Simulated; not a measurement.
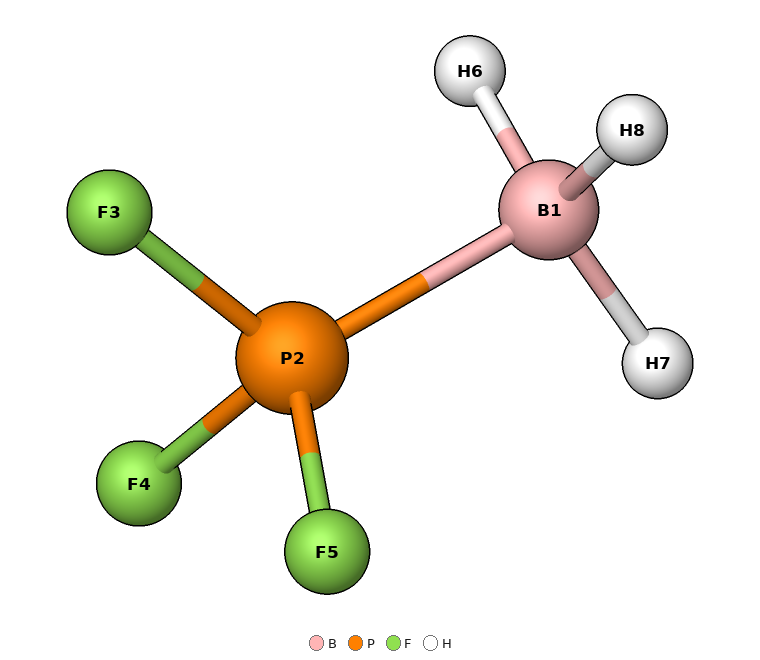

Harmonic vibrations computed with RKS PBE0-D4/def2-TZVP at a stationary point of the same level.

> Minimum or transition state?

A minimum: no imaginary frequency, and the lowest mode lies at 175 cm⁻¹.

> List the wavenumbers.

18 modes: 175, 175, 188, 362, 362, 444, 637, 685, 685, 935, 959, 959, 1076, 1116, 1116, 2473, 2571, 2571 cm⁻¹.

Time and hardware: a run of the PBE0-D4/def2-TZVP vibrational analysis behind this (8 atoms in its input) took 59 s of wall time on 4 threads of Arm Neoverse V2. The host was shared with other jobs. The program was a development build.
